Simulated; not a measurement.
**InF (model cell, started as layered BN type): following an unstable mode**

Aim: this structure of InF (model cell, started as layered BN type) is to be tested for unstable modes, and one is followed downhill.

Calculated with an electronic-structure code; DFT PBEsol, scalar-relativistic, plane waves, PAW.

The structure was built from a prototype and need not be the compound's stable phase.

## (1) Starting point

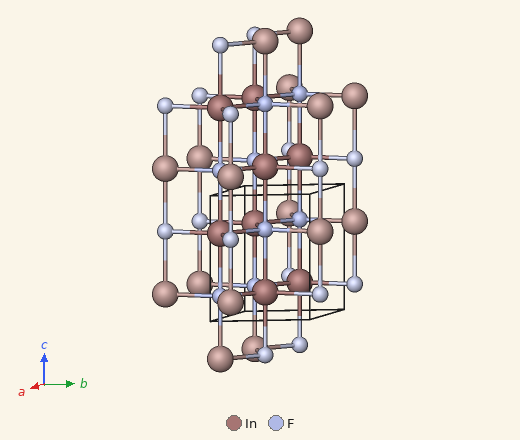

Start, viewed slightly off an axis; indium brown, fluorine light blue. 2×1×2 cells are drawn. Some periodic images of atoms are drawn too.

## (2) The dispersion

The cell comes from relaxations at this level that are not shown. The mesh has a single point along some directions, so zone-edge points there are not solved. Linear response on a 2×2×1 q mesh gives force constants as far as a supercell of that size would.

File input.yaml:

```yaml
crystal:
  lattice:
    - [4.4585767631, 3.0711e-06, 0.0]
    - [-2.2292910412, 3.861239206, 0.0]
    - [0.0, 0.0, 5.5566930877]
  atoms:
    - { symbol: In, position: [0.3333333333, 0.6666666667, 0.25] }
    - { symbol: In, position: [0.6666666667, 0.3333333333, 0.75] }
    - { symbol: F, position: [0.6666666667, 0.3333333333, 0.25] }
    - { symbol: F, position: [0.3333333333, 0.6666666667, 0.75] }
kpoints:
  mp_grid: { grid: [10, 10, 4] }
hamiltonian:
  xc: pbesol
scf:
  occupations: { method: fixed }
output:
  eigenvalues: true
phonons:
  method: dfpt
  dielectric: true
  rigid_motions: translations
  raman: true
  qmesh: [2, 2, 1]
  temperatures: { t_max: 1000, t_step: 50 }
  qpath:
    path:
      - [[0.0, 0.0, 0.0], [0.5, 0.0, 0.0], [0.33333333, 0.33333333, 0.0], [0.0, 0.0, 0.0], [0.0, 0.0, 0.5], [0.5, 0.0, 0.5], [0.33333333, 0.33333333, 0.5], [0.0, 0.0, 0.5]]
      - [[0.5, 0.0, 0.5], [0.5, 0.0, 0.0]]
      - [[0.33333333, 0.33333333, 0.5], [0.33333333, 0.33333333, 0.0]]
    npoints: 10
```

Run with:

```console
> dft run input.yaml --threads 4 --pin off --max-ram 7168MiB --backend cpu --events-out ev --progress --plain --runs-dir out
```

Numbers of over 12 decimals in the logs are rounded to 6 here.

The log of the run:

```text
Warning: phonons: the dynamical matrix that this run interpolates holds no multipole term above the dipole-dipole one, and a site of this crystal is no centre of inversion, so its interpolated transverse optical and acoustic branches and sound speeds can stay off near Gamma, and the density of states and the thermodynamics with them. What a run solves at a wave vector of phonons.qpoints, Gamma apart, where the deck admits one, is free of this, and under fd what a larger phonons.supercell samples
Engine: dft, x86_64-unknown-linux-gnu
Pseudopotentials: kind: paw
Pseudopotential: In, paw, valence charge 13, recommended cutoff 420 eV (normal), In.paw
Pseudopotential: F, paw, valence charge 7, recommended cutoff 420 eV (normal), F.paw
Functional definition: PBEsol
  exchange = pbesol_x
  correlation = pbesol_c
Crystal: 4 atoms, lattice volume = 95.662 Å³
Basis set: ecut = 420 eV, 1873 PW (Γ), exchange–correlation on 60×60×80 points (8 copies of the dense FFT grid, shifted against one another)
Bands: 24, of which v1, the nominal top of the filled ones, is band 20 counted from 1 (19 counted from 0)
Symmetry: 24 space group operations
k-points: 117 of 400 (irreducible under 2 space group operations, time reversal used)
Non-local potential: In, projectors of the file, l = 0: 2, l = 1: 2, l = 2: 2, l = 3: 2
Non-local potential: F, projectors of the file, l = 0: 2, l = 1: 2, l = 2: 1
PAW form: soft (Blöchl's): semilocal exchange-correlation on the pseudo side does not see the compensation charge
PAW frozen core: In, regenerated for the run's functional, and the local potential with it (the file was generated under x = pbe(κ = 0.804, μ = 0.219515), c = pbe(β = 0.066725))
PAW frozen core: F, regenerated for the run's functional, and the local potential with it (the file was generated under x = pbe(κ = 0.804, μ = 0.219515), c = pbe(β = 0.066725))
PAW one-centre angular grid: In, 590 points (default); XC on 64 Gauss nodes
PAW one-centre angular grid: F, 110 points (default); XC on 64 Gauss nodes
Initial density: superposition of atomic densities (neutral atoms: chi_scale 0, normalization atom), corrected by the library's trained network
Initial wavefunctions: pseudopotential atomic-orbital guess
Functional: x = pbesol(κ = 0.804, μ = 0.123457), c = pbesol(β = 0.046)
SCF iter   1: F=—  HF=-12651.768256 eV  |F-HF|=—  |Δ(HF+E_count)|=         —  Δρ=1.16e-2  dr2=8.92e-2  ethr=1.77e-3  ⟨swp⟩=4.2  Hψ=9637  notcnv=0  defer=219
preconditioner: auto → Resta (q_TF=auto, 2.359 Å⁻¹)  ε∞=3.9  [insulator: Δε(μ)=1.700 eV  Ē_g=14.043 eV  n_scr=22 (ndim 8)  ℏωp=24.0 eV  f_vac=0.144  ε∞_Penn≈3.9]
SCF iter   2: F=—  HF=-12651.749944 eV  |F-HF|=—  |Δ(HF+E_count)|=   1.83e-2  Δρ=4.41e-3  dr2=1.13e-2  ethr=2.23e-4  ⟨swp⟩=2.0  Hψ=6326  notcnv=0  defer=225
SCF iter   3: F=—  HF=-12651.747656 eV  |F-HF|=—  |Δ(HF+E_count)|=   2.29e-3  Δρ=8.01e-4  dr2=7.29e-4  ethr=2.82e-5  ⟨swp⟩=2.0  Hψ=5358  notcnv=0  defer=231
SCF iter   4: F=—  HF=-12651.748185 eV  |F-HF|=—  |Δ(HF+E_count)|=   5.29e-4  Δρ=2.66e-4  dr2=1.41e-4  ethr=1.82e-6  ⟨swp⟩=3.0  Hψ=5138  notcnv=0  defer=232
SCF iter   5: F=—  HF=-12651.748415 eV  |F-HF|=—  |Δ(HF+E_count)|=   2.30e-4  Δρ=6.39e-5  dr2=8.33e-6  ethr=3.52e-7  ⟨swp⟩=2.0  Hψ=3976  notcnv=0  defer=232
SCF iter   6: F=—  HF=-12651.748433 eV  |F-HF|=—  |Δ(HF+E_count)|=   1.75e-5  Δρ=1.24e-5  dr2=1.20e-7  ethr=2.08e-8  ⟨swp⟩=2.4  Hψ=4336  notcnv=0  defer=3
SCF iter   7: F=—  HF=-12651.748432 eV  |F-HF|=—  |Δ(HF+E_count)|=   9.44e-7  Δρ=2.73e-6  dr2=6.79e-9  ethr=3.00e-10  ⟨swp⟩=2.3  Hψ=4360  notcnv=0
SCF iter   8: F=—  HF=-12651.748432 eV  |F-HF|=—  |Δ(HF+E_count)|=   8.70e-9  Δρ=3.80e-7  dr2=1.00e-10  ethr=1.70e-11  ⟨swp⟩=2.4  Hψ=4284  notcnv=0
SCF iter   9: F=-12651.748432 eV  HF=-12651.748432 eV  |F-HF|=1.82e-12  |Δ(HF+E_count)|=  1.42e-10  Δρ=6.24e-8  dr2=2.66e-12  ethr=1.00e-12  ⟨swp⟩=7.3  Hψ=15984  notcnv=0
SCF 1 converged in 9 iterations: F = -12651.748432 eV  dr2 = 2.66e-12
  greatest PAW one-centre occupation: 0.985 electrons in one spin orbital (limit 2), on the In atom at site 1 (counted from 0), in its partial waves of l = 2
NSCF: frozen V_eff on 2 k-points
DFPT response loops at Γ: preconditioner auto → Resta (q_TF=auto, 2.359 Å⁻¹)  ε∞=5.7 (no band partly filled); β = 1.00, the filter's whole step (`scf.mixing.beta` (0.50) is not read by the response loops at its default; to damp them type it under 1.00, their step now; it binds the ground state too); Broyden in place of MSR1
── the response to a field inside a basis, on 12×12×8 k-points: an SCF that follows is theirs, and a resumed run solves both again ──
Bands: 21, of which v1, the nominal top of the filled ones, is band 20 counted from 1 (19 counted from 0)
k-points: 168
Initial density: handed on by an earlier stage of this run
Initial wavefunctions: pseudopotential atomic-orbital guess (no wavefunctions were taken with the density)
Eigensolver: Dense (168 Hₖ)
SCF iter   1: F=—  HF=-12651.735229 eV  |F-HF|=—  |Δ(HF+E_count)|=         —  Δρ=4.49e-4  dr2=4.62e-5  ethr=1.00e-1
preconditioner: auto → Resta (q_TF=auto, 2.359 Å⁻¹)  ε∞=4.5  [insulator: Δε(μ)=1.672 eV  Ē_g=12.809 eV  n_scr=22 (ndim 8)  ℏωp=24.0 eV  f_vac=0.148  ε∞_Penn≈4.5]
SCF iter   2: F=—  HF=-12651.735219 eV  |F-HF|=—  |Δ(HF+E_count)|=   1.01e-5  Δρ=1.59e-4  dr2=1.70e-5  ethr=1.15e-7
SCF iter   3: F=—  HF=-12651.735217 eV  |F-HF|=—  |Δ(HF+E_count)|=   2.15e-6  Δρ=9.11e-5  dr2=1.76e-6  ethr=4.26e-8
SCF iter   4: F=—  HF=-12651.735217 eV  |F-HF|=—  |Δ(HF+E_count)|=   1.31e-7  Δρ=2.42e-5  dr2=1.35e-7  ethr=4.41e-9
SCF iter   5: F=—  HF=-12651.735217 eV  |F-HF|=—  |Δ(HF+E_count)|=   8.09e-9  Δρ=3.21e-6  dr2=3.65e-9  ethr=3.38e-10
SCF iter   6: F=-12651.735217 eV  HF=-12651.735217 eV  |F-HF|=3.46e-11  |Δ(HF+E_count)|=  3.35e-10  Δρ=2.37e-7  dr2=4.82e-11  ethr=9.12e-12
SCF 1 converged in 6 iterations: F = -12651.735217 eV  dr2 = 4.82e-11
DFPT response loops at Γ: preconditioner auto → Resta (q_TF=auto, 2.359 Å⁻¹)  ε∞=6.0 (no band partly filled); β = 1.00, the filter's whole step (`scf.mixing.beta` (0.50) is not read by the response loops at its default; to damp them type it under 1.00, their step now; it binds the ground state too); Broyden in place of MSR1
DFPT response loops at Γ: mixed as the last ones told, above
WARN: field response: ε∞ stands inside a basis, on 12×12×8 points; the force constants stand on the 10×10×4 k-mesh, whose period is 12.25 times the interband length at k = (0.3000, 0.3000, -0.5000), direct gap 2.225 eV, under 14: take them and everything formed from them as unconverged, and compare with a denser kpoints.mp_grid
NSCF: frozen V_eff on 42 k-points
NSCF: frozen V_eff on 312 k-points
DFPT response loops at q = (0, -0.5, 0) (fractional): preconditioner auto → Resta (q_TF=auto, 2.359 Å⁻¹)  ε∞=5.7 (no band partly filled); β = 1.00, the filter's whole step (`scf.mixing.beta` (0.50) is not read by the response loops at its default; to damp them type it under 1.00, their step now; it binds the ground state too); Broyden in place of MSR1
SCF converged after 9 iterations
Free energy (F): -12651.748432 eV
Harris-Foulkes:  -12651.748432 eV  (|F-HF|=1.82e-12)
Internal energy: -12651.748432 eV  (E = F + TS)
E sigma→0 (E₀):  -12651.748432 eV
Fermi energy:    4.475812 eV
--- Per-component energies (eV) ---
  E_band       = -230.514168
  E_kinetic    = 888.310570
  E_local      = -3979.111162  (includes V_loc(G=0)·N_el)
  E_nonlocal   = 881.943578
  E_hartree    = 1549.019129
  E_xc         = -585.144198
  E_vxc        = -402.528550  (∫ρ·V_xc dr)
  E_paw        = -8542.832070  (= ΣΔE_a)
  E_vpaw       = -717.170978  (= ΣTr[D̂ρ^β])
  E_aug_tail   = 0.004075  (compensation charges beyond the density's cutoff)
  E_ewald      = -2864.495043
  E_core_change = 0.556690  (= ΣΔE_core)
  E_smearing   = -0.000000  (= −TS)
  E_closure    = 0.000000  (closes the sum)
  Σ components = -12651.748432   (vs F -12651.748432, Δ=0.00e0)
--- Band table (eV; the first three rows and the last of 117) ---
  k-point 0: bands = [... 16 lower, 0.7560, 0.7560, 0.8299, 3.1902, 7.5858, 9.9567, 9.9567, 10.1029]
  k-point 1: bands = [... 16 lower, 0.7216, 0.7216, 1.6305, 3.2087, 7.8806, 9.9174, 9.9174, 10.0157]
  k-point 2: bands = [... 16 lower, 0.6255, 0.6255, 2.6853, 2.6853, 9.2902, 9.2902, 9.9044, 9.9044]
  k-point 116: bands = [... 16 lower, 0.5475, 0.7880, 3.4417, 4.3458, 6.8611, 7.3742, 8.4984, 9.5328]
--- Phonons (Γ-DFPT): 4 representative perturbations + reference, on 117 of 400 k-points (Σ response iterations 13) ---
  k mesh reduced under 2 symmetry operations, with k and −k counted as one. Each operation leaves every solved perturbation unchanged. A smaller set is not considered because the run solves the response to a homogeneous field
  ASR residual: 4.625e-5 → 0.000e0 eV/Å²; symmetrization residual: 1.176e-4 eV/Å²
  ASR residual per site (eV/Å²): 4.63e-5 4.63e-5 3.96e-5 3.96e-5
  Γ frequencies (cm⁻¹): -175.78 -77.54 -56.26 -56.26 0.00 0.00 0.00 73.45 73.45 73.60 101.55 101.55
  ε∞ (high-frequency dielectric tensor):
        5.251015    -0.000000     0.000000
       -0.000000     5.251015    -0.000000
        0.000000    -0.000000     6.215668
  softest optical mode at Γ: -175.78 cm⁻¹; the repairs (sum rule, projections) moved no ω² at Γ by more than (4.56 cm⁻¹)²
  Born effective charges Z* (e; rows j = field, columns β = displacement):
    site 0:
         1.58250   -0.00000    0.00000
        -0.00000    1.58250    0.00000
         0.00000   -0.00000    1.87863
    site 1:
         1.58250   -0.00000    0.00000
        -0.00000    1.58250   -0.00000
         0.00000   -0.00000    1.87863
    site 2:
        -1.58250    0.00000   -0.00000
         0.00000   -1.58250    0.00000
        -0.00000    0.00000   -1.87863
    site 3:
        -1.58250    0.00000   -0.00000
         0.00000   -1.58250    0.00000
        -0.00000    0.00000   -1.87863
  Z* charge neutrality: 8.935e-3 e pre-enforcement
  solved inside a basis spanned on kpoints, on 12×12×8 k-points transformed towards the longest dipole: ε∞ is read to err by 2.4e-2, Z* by 1.7e-2 e (field_mesh: kpoints solves on kpoints); Z* is corrected for what the basis lacks
  Raman tensors (in the event stream and the table raman_tensors.tsv): an entry may err by 4.0e-1 Å², one of the second-order susceptibility by 2.4e-19 pm/V (basis, points and sum rule); their sum over the sites missed zero by 3.775e-15 Å² ahead of its enforcement
  optical modes at Γ without the LO–TO term, one row a degenerate level:
      ω (cm⁻¹)  modes    IR ((D/Å)²/amu)  static Raman (Å⁴/amu)  depolarisation
       -175.78      1             0.0000                 0.0000               —
        -77.54      1             9.9898                 0.0000               —
        -56.26      2             0.0000                42.4532           0.750
         73.45      2             0.0000                40.4543           0.750
         73.60      1             0.0000                 0.0000               —
        101.55      2            14.1773                 0.0000               —
  optical modes at Γ + LO–TO along q̂ = [1.0000, 0.0000, 0.0000]:
      ω (cm⁻¹)  modes    IR ((D/Å)²/amu)  static Raman (Å⁴/amu)  depolarisation
       -175.78      1             0.0000                 0.0000               —
        -77.54      1             9.9898                 0.0000               —
        -56.26      2             0.0000                42.4532           0.750
         73.45      2             0.0000                40.4543           0.750
         73.60      1             0.0000                 0.0000               —
        101.55      1             7.0887                 0.0000               —
        201.02      1             7.0887                 0.0000               —
  optical modes at Γ + LO–TO along q̂ = [0.0000, 1.0000, 0.0000]:
      ω (cm⁻¹)  modes    IR ((D/Å)²/amu)  static Raman (Å⁴/amu)  depolarisation
       -175.78      1             0.0000                 0.0000               —
        -77.54      1             9.9898                 0.0000               —
        -56.26      2             0.0000                42.4532           0.750
         73.45      2             0.0000                40.4543           0.750
         73.60      1             0.0000                 0.0000               —
        101.55      1             7.0887                 0.0000               —
        201.02      1             7.0887                 0.0000               —
  optical modes at Γ + LO–TO along q̂ = [0.0000, 0.0000, 1.0000]:
      ω (cm⁻¹)  modes    IR ((D/Å)²/amu)  static Raman (Å⁴/amu)  depolarisation
       -175.78      1             0.0000                 0.0000               —
        -56.26      2             0.0000                42.4532           0.750
         73.45      2             0.0000                40.4543           0.750
         73.60      1             0.0000                 0.0000               —
        101.55      2            14.1773                 0.0000               —
        172.69      1             9.9898                 0.0000               —
--- Phonons (arbitrary-q DFPT): 2 irreducible q on the 2×2×1 mesh ---
  q = [0.0000, 0.0000, 0.0000] (star 1, of the zone-centre solve; hermiticity 1.78e-4, symmetrization 8.90e-5): -175.78 -77.54 -56.26 -56.26 -0.00 -0.00 0.00 73.45 73.45 73.60 101.55 101.55
  q = [0.0000, -0.5000, 0.0000] (star 3, 6 solved perturbations in 810 linear systems a pass and spin channel, the states on 156 of 400 k-point pairs; hermiticity 7.35e-6, symmetrization 1.65e-6): -149.50 -133.87 -113.19 -72.55 33.88 44.42 53.58 67.16 81.80 90.95 120.77 174.04
  sum rule: each row above includes the acoustic sum rule's correction from the zone centre's row sums; it moved no ω² by more than (0.75 cm⁻¹)²
  mesh force constants: q→R imaginary residual 6.34e-18; ASR residual 4.625e-5 → 0.000e0 eV/Å²; symmetrization residual 1.332e-15 eV/Å²
  interpolated dispersion: 94 rows × 12 modes
  density of states and harmonic sums: on the 16×16×11 q-mesh, interpolated from the force constants of a 2×2×1 supercell (with the dipole–dipole term)
  largest difference from the sums on the solved wave vectors: F 1.97e-1 eV, S 2.63e-4 and C_V 6.57e-5 eV/K
  zero-point energy: 0.039135 eV/cell   skipped modes (ω ≤ 0): 728, of them read as no rigid motion or as one in doubt: 725 (3.987e0 modes/cell left out, lowest -175.78 cm⁻¹)   left out of the sums: 3.32e-1 of the cell's modes: C_V's classical limit lies that fraction below 3 k_B per atom; for a crystal, a wire or a layer, F and S can be off by more, and a phonons.interpolated_qmesh denser along its periods is the remedy for the sampling
```

It took 12 min on 4 threads of Intel Xeon 6975P-C (Granite Rapids), shared host; peak memory 2.8 GiB.

Reading the cycles: dr2 is the Hartree energy of the density residual (eV), the measure of convergence; HF is the Harris–Foulkes estimate of the energy, which meets the free energy F at convergence.

This step gave:

- gap on the k-mesh: 1.815 eV
- volume per atom: 23.92 Å³
- sum-rule residual before enforcement: 4.63e-5 eV/Å²
- miss of the charge sum rule: 0.008935 e
- estimated error of the dielectric tensor: 0.02436
- estimated error of the Born charges: 0.01674 e
- point group: 6/mmm
- highest optical mode at the zone centre (no LO-TO term): 101.5 cm⁻¹
- lowest optical zone-centre mode: -175.8 cm⁻¹
- mean high-frequency dielectric constant: 5.573
- largest Born charge (third of the trace): 1.681 e
- top of the zone-centre spectrum with the field: 201.0 cm⁻¹
- lowest mode on the q mesh (acoustic modes at Γ apart): -175.8 cm⁻¹
- highest frequency at a solved wavevector (no LO-TO term at Γ): 174.0 cm⁻¹

Frequencies (cm⁻¹) solved at each irreducible wavevector; negative means imaginary. Frequencies by wavevector, by row:

```
q in reciprocal lattice units  star  mode 1  mode 2  mode 3  mode 4  mode 10  mode 11  mode 12
                        0 0 0     1  -175.8   -77.5   -56.3   -56.3     73.6    101.5    101.5
                     0 -0.5 0     3  -149.5  -133.9  -113.2   -72.5       91    120.8      174
```

Symmetry leaves 2 wavevectors to solve. The lowest mode among them, the acoustic zeros apart, lies at Γ and is imaginary, 175.8i cm⁻¹, so the energy falls along it.

The log warns of the k mesh: “the force constants stand on the 10×10×4 k-mesh, whose period is 12.25 times the interband length at k = (0.3000, 0.3000, -0.5000), direct gap 2.225 eV, under 14: take them and everything formed from them as unconverged”.

## (3) The mode frozen in, largest atomic shift 0 Å

The mode followed lies at q = (0, -0.5, 0) with frequency 149.5i cm⁻¹, one of the unstable modes though not the softest. At small amplitude the distorted cell has space group no. 62 by a symmetry search on the positions. The undistorted cell that holds it gives the zero of energy on the same k mesh.

System of this step: InF (model cell, started as layered BN type). Symmetry: P6_3/mmc, No. 194, hexagonal system. The conventional cell has a = 4.459 Å, b = 4.459 Å, c = 5.557 Å, α = 90.00°, β = 90.00°, γ = 120.00°. In has 3 F at 2.57 Å nearest. Nearest to F lie 3 In at 2.57 Å. Farther neighbours and most contacts between anions are not listed.

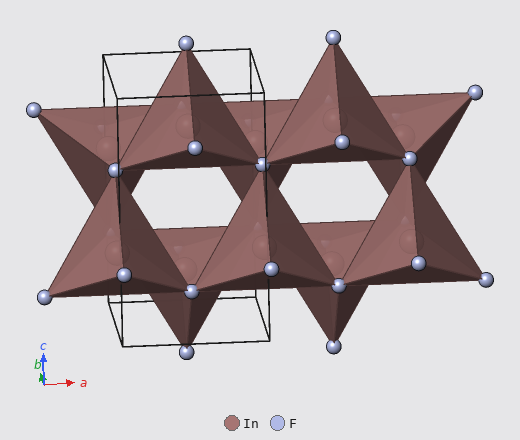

The cell of this step (indium brown, fluorine light blue). 2×1×1 cells are drawn. Some periodic images of atoms are drawn too.

File input.yaml:

```yaml
crystal:
  lattice:
    - [-4.4585767631, -3.0711e-06, 0.0]
    - [0.0, 0.0, -5.5566930877]
    - [5.3194e-06, -7.7224814832, 0.0]
  atoms:
    - { symbol: In, position: [0.5, 0.75, 0.1666666667] }
    - { symbol: In, position: [0.0, 0.75, 0.6666666667] }
    - { symbol: In, position: [0.0, 0.25, 0.3333333333] }
    - { symbol: In, position: [0.5, 0.25, 0.8333333333] }
    - { symbol: F, position: [0.0, 0.75, 0.3333333333] }
    - { symbol: F, position: [0.5, 0.75, 0.8333333333] }
    - { symbol: F, position: [0.5, 0.25, 0.1666666667] }
    - { symbol: F, position: [0.0, 0.25, 0.6666666667] }
kpoints:
  mp_grid: { grid: [6, 4, 4] }
hamiltonian:
  xc: pbesol
scf:
  occupations: { method: gaussian, width: 0.02 }
output:
  forces: true
  stress: true
  eigenvalues: true
```

The log of the run:

```text
[...]
Crystal: 8 atoms, lattice volume = 191.324 Å³
Basis set: ecut = 420 eV, 3745 PW (Γ), exchange–correlation on 60×80×108 points (8 copies of the dense FFT grid, shifted against one another)
Bands: 48, of which v1, the nominal top of the filled ones, is band 40 counted from 1 (39 counted from 0)
Symmetry: 16 space group operations
[...]
k-points: 36 of 96
[...]
k-point 0: bands = [... 36 lower, 0.8299, 3.0838, 3.1901, 4.1458, 6.5771, 7.5858, 8.8834, 9.1650, ... 4 higher]
  k-point 1: bands = [... 36 lower, 1.2271, 2.6948, 3.4166, 4.1450, 6.9065, 7.6666, 8.3804, 9.0357, ... 4 higher]
  k-point 2: bands = [... 36 lower, 1.9627, 1.9627, 3.8643, 3.8643, 7.8077, 7.8077, 7.9223, 7.9223, ... 4 higher]
  k-point 35: bands = [... 36 lower, 4.1931, 4.1931, 4.1931, 4.1931, 6.2941, 6.2941, 6.2941, 6.2941, ... 4 higher]
[key lines of the parts left out:]
SCF converged after 7 iterations
Free energy (F): -25303.496897 eV
Fermi energy:    5.408705 eV
P = ⅓ Tr σ = 0.0017 GPa (0.017 kbar)
```

Run time: 2.2 s. Hardware: 4 threads; peak memory 0.71 GiB; 8.3 s of CPU time.

Numbers from this step:

| Item | Value |
| --- | --- |
| pressure | 0.001736 GPa |
| gap on the k-mesh | 1.764 eV |
| energy from the undistorted cell | 0 meV/atom |

At this level the gap is 1.76 eV on the k-mesh of the self-consistent run, which can miss the band edges.

(Continued in part 2 of 3.)

[Logs are printed without paths, hosts, clocks, repeated set-up lines and the standing remarks that a program may print on its own settings, such as how far it seeks lower states.]

[Hosts, paths, dates, database ids (printed as entryN), source tags and the programs' standing remarks are cut or masked in the printed files.]
